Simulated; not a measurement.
**TlGaSe2 (I-III-VI2 or I-V-VI2 ordering on rocksalt lattice): optical response by level**

Aim: the dielectric function of TlGaSe2 (I-III-VI2 or I-V-VI2 ordering on rocksalt lattice) in the independent-particle picture, and how it depends on the functional. The runs, in order: optics with PBE on 6×6×6; optics with r2SCAN on 6×6×6.

Computed with an electronic-structure code (plane waves, PAW; no local fields, no excitons, unless a step's input says otherwise).

1 further run of the same task is left out (it didn't finish).

## Step 1: The structure to begin with

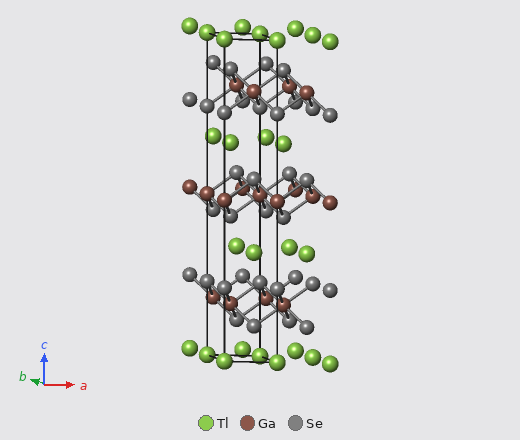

Start, viewed slightly off an axis; thallium green, gallium brown, selenium grey. 2×2×1 cells are drawn. Atoms on the faces are drawn again on the opposite ones. The cell drawn here is the conventional one.

Coordinates:

```
Tl Ga Se
1.0
     1.91471    1.10546    7.69645
    -1.91471    1.10546    7.69645
     0.00000   -2.21092    7.69645
Tl Ga Se
1 1 2
Direct
  0.00000 0.00000 0.00000
  0.50000 0.50000 0.50000
  0.22817 0.22817 0.22817
  0.77183 0.77183 0.77183
```

The cell was relaxed beforehand with r2SCAN; those runs aren't shown. No run includes spin-orbit coupling, which matters for Tl.

## Step 2: Optics, PBE

input.yaml

```yaml
crystal:
  lattice:
    - [1.9147089253, 1.1054577135, 7.6964507728]
    - [-1.9147089253, 1.1054577135, 7.6964507728]
    - [0.0, -2.2109154269, 7.6964507728]
  atoms:
    - { symbol: Tl, position: [1.0, 0.0, 0.0] }
    - { symbol: Ga, position: [0.5, 0.5, 0.5] }
    - { symbol: Se, position: [0.22816995, 0.22816995, 0.22816995] }
    - { symbol: Se, position: [0.77183005, 0.77183005, 0.77183005] }
kpoints:
  mp_grid: { grid: [6, 6, 6] }
hamiltonian:
  xc: pbe
scf:
  occupations: { method: fermi_dirac, width: 0.02 }
output:
  optics:
    e_range: [0, 12]
    de: 0.05
    sigma: 0.1
    bands: { spectra_wanted_up_to: 12 }
  write_density: true
  write_potential: true
  elf: true
  volumetric_format: npy
```

The run is started by

```
$ dft run input.yaml --threads 4 --pin off --max-ram 3686MiB --backend cpu --events-out ev --progress --plain --runs-dir out
```

Log:

```text
Warning: RAYON_NUM_THREADS=4 ignored (pool sized by the plan → 4); use --threads N
basis.fft_grid_basis auto: the FFT boxes are laid along the combinations [[1, -1, 0], [0, 1, 0], [0, -1, 1]] of the cell's own vectors, 3.829, 8.008 and 3.829 Å long. The dense box has 27×54×27 points. Along the cell's own vectors, as sized, it would have 54×54×54, 4.00 times as many. Of the 12 symmetry operations that the crystal satisfies within crystal.symmetry.tolerance (time reversal apart; of a slab, those that keep its plane) the dense box along the cell's own vectors carries 12, and the one as laid loses 8 of those. basis.fft_grid_basis: typed keeps the cell's own vectors: state it where this run's energies or levels are differenced outside the engine with another run's, or held beside a run that keeps those vectors. Those combinations have planes normal to reciprocal vector 3, as the cell's own vectors have. Each planar average written beside output.write_density, output.write_potential has a row for each plane of the box: 27. The volumetric files lie along those combinations, not along the cell's own vectors: a cube or XSF file states them, and fields.json those of NumPy files.
Engine: dft, aarch64-unknown-linux-gnu
Pseudopotentials: kind: paw
Pseudopotential: Tl, paw, valence charge 13, recommended cutoff 420 eV (normal), Tl.paw
Pseudopotential: Ga, paw, valence charge 13, recommended cutoff 420 eV (normal), Ga.paw
Pseudopotential: Se, paw, valence charge 16, recommended cutoff 420 eV (normal), Se.paw
Functional definition: PBE
  parameter kappa = 0.804
  parameter beta = 0.06672455060314922
  exchange = pbe_x(kappa = kappa, mu = beta*pi^2/3)
  correlation = pbe_c(beta = beta)
Crystal: 4 atoms, lattice volume = 97.743 Å³
Basis set: ecut = 420 eV, 1921 PW (Γ), FFT grids on a1−a2, a2, −a2+a3
Bands: 35, of which v1, the nominal top of the filled ones, is band 29 counted from 1 (28 counted from 0)
Symmetry: 12 space group operations
Space group: R-3m (ITA 166), of the structure as read, at distance tolerance 4.6e-5 Å
k-points: 32 of 216
Non-local potential: Tl, projectors of the file, l = 0: 2, l = 1: 2, l = 2: 2, l = 3: 1
Non-local potential: Ga, projectors of the file, l = 0: 2, l = 1: 2, l = 2: 3, l = 3: 1
Non-local potential: Se, projectors of the file, l = 0: 2, l = 1: 2, l = 2: 3, l = 3: 1
PAW form: soft (Blöchl's): semilocal exchange-correlation on the pseudo side does not see the compensation charge
PAW one-centre angular grid: Tl, 590 points (default); XC on 64 Gauss nodes
PAW one-centre angular grid: Ga, 590 points (default); XC on 64 Gauss nodes
PAW one-centre angular grid: Se, 590 points (default); XC on 64 Gauss nodes
Initial density: superposition of atomic densities (neutral atoms: chi_scale 0, normalization atom), corrected by the library's trained network
Initial wavefunctions: pseudopotential atomic-orbital guess
Functional: x = pbe(κ = 0.804, μ = 0.2195149727645171), c = pbe(β = 0.06672455060314922)
SCF iter   1: F=—  HF=-26166.995391 eV  |F-HF|=—  |Δ(HF+E_count)|=         —  Δρ=1.22e-3  dr2=1.20e-3  ethr=1.77e-3  ⟨swp⟩=6.4  Hψ=4356  notcnv=0
preconditioner: auto → LDOS  [insulator: Δε(μ)=0.276 eV  Ē_g=13.366 eV  σ=0.020 eV  W_gap=0.78  n_scr=30 (ndim 8)  ℏωp=23.2 eV  f_vac=0.017  D(μ)=0.75/eV (n_scr^D=2)  ε∞_Penn≈4.0  β→1.0]
SCF iter   2: F=—  HF=-26166.995685 eV  |F-HF|=—  |Δ(HF+E_count)|=   2.94e-4  Δρ=6.50e-4  dr2=5.70e-4  ethr=2.06e-6  ⟨swp⟩=2.2  Hψ=2457  notcnv=0  defer=46
SCF iter   3: F=—  HF=-26166.995398 eV  |F-HF|=—  |Δ(HF+E_count)|=   2.87e-4  Δρ=1.44e-4  dr2=3.85e-5  ethr=9.82e-7  ⟨swp⟩=2.0  Hψ=2087  notcnv=0  defer=46
SCF iter   4: F=—  HF=-26166.995390 eV  |F-HF|=—  |Δ(HF+E_count)|=   7.69e-6  Δρ=4.13e-5  dr2=6.39e-6  ethr=6.64e-8  ⟨swp⟩=2.0  Hψ=2002  notcnv=0  defer=46
SCF iter   5: F=—  HF=-26166.995392 eV  |F-HF|=—  |Δ(HF+E_count)|=   1.48e-6  Δρ=1.62e-5  dr2=3.41e-7  ethr=1.10e-8  ⟨swp⟩=2.0  Hψ=1682  notcnv=0  defer=46
SCF iter   6: F=—  HF=-26166.995394 eV  |F-HF|=—  |Δ(HF+E_count)|=   2.53e-6  Δρ=4.29e-6  dr2=1.84e-8  ethr=5.88e-10  ⟨swp⟩=2.0  Hψ=1682  notcnv=0  defer=46
SCF iter   7: F=—  HF=-26166.995394 eV  |F-HF|=—  |Δ(HF+E_count)|=   2.86e-9  Δρ=9.81e-7  dr2=9.81e-10  ethr=3.18e-11  ⟨swp⟩=2.1  Hψ=1752  notcnv=0  defer=46
SCF iter   8: F=—  HF=-26166.995394 eV  |F-HF|=—  |Δ(HF+E_count)|=  6.55e-11  Δρ=3.52e-7  dr2=6.66e-11  ethr=1.69e-12  ⟨swp⟩=2.0  Hψ=1998  notcnv=0  defer=46
SCF iter   9: F=-26166.995394 eV  HF=-26166.995394 eV  |F-HF|=7.28e-12  |Δ(HF+E_count)|=  1.02e-10  Δρ=5.08e-8  dr2=2.19e-12  ethr=1.00e-12  ⟨swp⟩=6.5  Hψ=3766  notcnv=0
SCF 1 converged in 9 iterations: F = -26166.995394 eV  dr2 = 2.19e-12
NSCF: frozen V_eff on 32 k-points
Optics k sum: 0 of 32 k-points
[...]
output.optics: what the bands over the 58 summed would add to eps1, eps2 and the energy-loss function is held between a lower and an upper bound (7 Lanczos steps). eps1, eps2 and their loss function (loss_summed_bands) are given on every row as the summed bands alone make them. Along an axis, on a row where the two bounds hold the loss function to about 1 % of the greater of itself and 0.5 % of |1/eps|, its cell (loss_completed) is given, with the completed eps1 and eps2 that it is formed of (a cell that is left empty reads nan in the table and null in the record). The two bounds hold it so along every axis on all 240 rows up to 12.000 eV. The run works to bound the rows up to 12.000 eV and no higher ones: a peak of the loss function over that energy may be left empty with no warning. To have the run work for it, set output.optics.bands.spectra_wanted_up_to to a higher energy. perfect_screening_sum, loss_f_sum_n_eff and, beside carriers, perfect_screening_limit are those of loss_summed_bands: over the bounded function the two sums would run over rows that are not all bounded, and lack what the bands left out lay past the top of the energy grid. Bounded is said of the bands left out alone, which are those that the basis at basis.ecutwfc holds: it says nothing of that cutoff, of the k-point mesh, of what the sum inside its cells errs by (eps2_relative_error), of the factors of all_electron_strengths, nor of how far the SCF is converged. The bands left out are taken at the k-points, and what their mean over the points' cells stands off that by is in neither bound: the run's estimate of it, which the test of a row counts in, is 0.03 % of |eps| at the most among the values given; where the mean stood off by over 0.5 % the points' spread read 0.1 to 3 times that
SCF converged after 9 iterations
Free energy (F): -26166.995394 eV
Harris-Foulkes:  -26166.995394 eV  (|F-HF|=7.28e-12)
Internal energy: -26166.994419 eV  (E = F + TS)
E sigma→0 (E₀):  -26166.994906 eV
Entropy (-TS):   -0.000976 eV (-0.244 meV/atom)
Fermi energy:    8.832409 eV
--- Per-component energies (eV) ---
  E_band       = -789.003166
  E_kinetic    = 685.306135
  E_local      = -8166.009492  (includes V_loc(G=0)·N_el)
  E_nonlocal   = -446.472379
  E_hartree    = 3892.059571
  E_xc         = -508.124645
  E_vxc        = -396.230655  (∫ρ·V_xc dr)
  E_paw        = -15977.526855  (= ΣΔE_a)
  E_vpaw       = -249.714603  (= ΣTr[D̂ρ^β])
  E_aug_tail   = -0.001299  (compensation charges beyond the density's cutoff)
  E_ewald      = -5646.225457
  E_smearing   = -0.000976  (= −TS)
  E_closure    = -0.000000  (closes the sum)
  Σ components = -26166.995394   (vs F -26166.995394, Δ=0.00e0)
--- Band table (eV; the first three rows and the last of 32) ---
  k-point 0: bands = ["-38.3901", "-38.3900", "-38.3899", "-38.3899", "-38.3894", "-38.3894", "-38.3825", "-38.3825", "-38.3824", "-38.3824", "-6.0853", "-6.0853", "-6.0584", "-6.0265", "-6.0265", "-5.1558", "-3.8110", "-2.4064", "-2.4064", "-2.3609", "-2.2278", "-2.2278", "1.1840", "5.1331", "6.7410", "7.9258", "7.9258", "8.0943", "8.0943", "11.0936", "11.5759", "13.1844", "13.1844", "14.5177", "16.2338"]
  k-point 1: bands = ["-38.3901", "-38.3901", "-38.3899", "-38.3898", "-38.3894", "-38.3894", "-38.3825", "-38.3824", "-38.3824", "-38.3822", "-6.1306", "-6.0794", "-6.0464", "-6.0315", "-6.0243", "-4.9141", "-3.6553", "-2.4194", "-2.3561", "-2.3178", "-2.2360", "-2.2251", "1.5532", "4.4332", "6.0487", "7.2122", "7.2475", "7.8643", "8.2181", "10.7969", "12.5068", "13.1712", "13.8035", "14.1920", "14.8498"]
  k-point 2: bands = ["-38.3901", "-38.3900", "-38.3900", "-38.3897", "-38.3894", "-38.3893", "-38.3825", "-38.3824", "-38.3821", "-38.3820", "-6.2150", "-6.0722", "-6.0438", "-6.0224", "-6.0152", "-4.2935", "-3.3610", "-2.4552", "-2.2567", "-2.2487", "-2.2470", "-2.2040", "2.4195", "3.1335", "4.5399", "6.4711", "6.9418", "7.6508", "7.9546", "9.5296", "10.9288", "13.0881", "13.9680", "14.1432", "14.8566"]
  k-point 31: bands = ["-38.3901", "-38.3900", "-38.3899", "-38.3899", "-38.3894", "-38.3894", "-38.3825", "-38.3825", "-38.3824", "-38.3824", "-6.0852", "-6.0852", "-6.0582", "-6.0265", "-6.0265", "-5.0869", "-3.9636", "-2.4064", "-2.4064", "-2.3551", "-2.2277", "-2.2277", "2.0486", "3.2585", "7.9664", "7.9664", "8.0384", "8.0384", "9.1655", "9.5338", "11.9762", "13.5266", "13.5266", "14.0384", "15.3127"]
```

Run time: 3 min. Hardware: 4 threads of Arm Neoverse V2, shared host; peak memory 1.1 GiB.

optics.tsv begins:

```
# eps2_relative_error = 0.0009
# drude_weight_relative_error = 0.0335
# drude_damping_ev = 0e0
# drude_plasma_energy_squared_ev2(xx yy zz xy xz yz) = 1.419879 1.419879 3.815397 -0.000000 0.000000 0.000000
# drude_plasma_energy_ev(xx yy zz) = 1.191587 1.191587 1.953304
# f_sum_n_eff(xx yy zz) = 23.550334 23.550334 23.550898 of n_electrons = 58.000000
# n_bands = 58
# n_bands_set_by = photon_energy
# valid_up_to_ev = 19.656648
```

The dielectric function from optics.tsv (yy equals xx), one row in 6 (narrow peaks fall between the rows):

```tsv
E (eV)	ε₂ xx	ε₂ zz	ε₁ xx	ε₁ zz
0.45	0.00	0.00	7.25	1.57
0.75	0.27	0.21	12.59	15.70
1.05	0.63	3.24	15.40	23.25
1.35	3.00	5.74	16.76	26.47
1.65	4.49	18.90	18.85	35.85
1.95	8.65	34.39	19.10	17.33
2.25	13.68	30.52	18.01	5.53
2.55	14.91	22.52	13.37	-0.94
2.85	15.32	15.83	11.24	-2.07
3.15	14.80	12.81	10.29	0.41
3.45	19.68	15.01	6.92	2.46
3.75	16.15	14.53	1.30	-2.98
4.05	14.80	11.81	1.09	-2.14
4.35	13.96	10.91	-1.29	-3.24
4.65	12.09	9.03	-1.36	-1.99
4.95	11.87	9.96	-2.10	-3.65
5.25	10.88	8.31	-4.91	-4.76
5.55	6.92	5.62	-6.12	-5.48
5.85	4.82	3.75	-3.84	-3.83
6.15	4.61	3.54	-2.89	-2.58
6.45	4.40	3.66	-1.99	-1.77
6.75	4.02	3.70	-2.03	-1.71
7.05	3.83	3.59	-1.10	-1.33
7.35	4.64	3.59	-1.04	-1.45
7.65	4.40	3.26	-2.00	-1.31
7.95	3.63	3.47	-1.61	-0.94
8.25	3.82	3.61	-1.64	-1.28
8.55	3.96	3.57	-1.79	-1.62
8.85	3.41	2.79	-2.25	-1.84
9.15	2.63	2.32	-2.58	-1.60
9.45	2.13	2.71	-2.13	-1.38
9.75	1.92	2.62	-1.94	-1.85
10.05	1.66	1.85	-1.74	-2.00
10.35	1.46	1.55	-1.56	-1.66
10.65	1.25	1.34	-1.31	-1.41
10.95	1.24	1.32	-1.14	-1.19
11.25	1.07	1.21	-1.04	-1.20
11.55	0.97	0.95	-0.76	-1.06
11.85	1.17	0.94	-0.59	-0.81
```

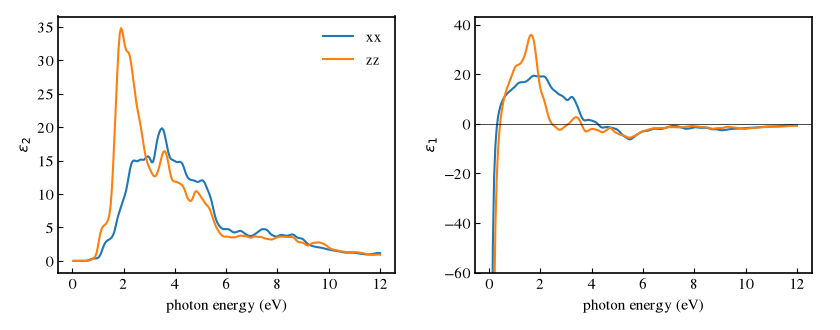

Imaginary (left) and real part (right) of the dielectric function. The free carriers drive ε₁ far below the frame at low energy.

Tallest peaks of ε₂ (mean of the periodic axes): 19.4 at 2.30 eV, 18.5 at 3.55 eV, 11.4 at 4.80 eV.

[end of part 1 of 2]
